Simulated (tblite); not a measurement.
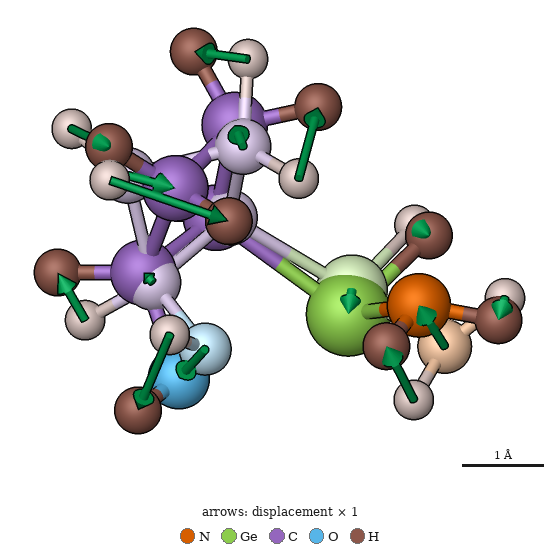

A relaxation of C4H10GeNO (multiplicity 2). The starting structure is drawn faded, the final one solid; green arrows show the displacements, at their true length. The two geometries are superimposed by the best rigid fit.

The picture is a ball-and-stick view, seen from a free direction.

Theory: tblite 0.8.0, GFN2-xTB geometry optimisation, gas phase. 

Question: Atoms of which element are displaced furthest, and by how much?

Answer: Hydrogen: up to 1.57 Å, against 0.91 Å for oxygen.

Question: What happened in the run?

Answer: After 139 geometry steps the energy has fallen by 137.9 kJ/mol. The largest move after the best rigid fit is that of an H atom, 1.57 Å. By element the largest moves are H 1.57 Å, O 0.91 Å, N 0.86 Å, C 0.69 Å, Ge 0.36 Å. Some distances before and after: Ge–O 3.160 → 2.718 Å, C–Ge 1.896 → 2.060 Å, Ge–H 1.554 → 1.604 Å, Ge–N 1.817 → 1.851 Å. Among the angles between lasting bonds that change: N–Ge–H 109.8° → 95.0°, N–Ge–C 117.7° → 103.4°, C–Ge–H 113.0° → 102.0°. Groups turn about C–O by about 40°. Cost: 0.94 s on 1 thread of Arm Neoverse V1 (shared host).
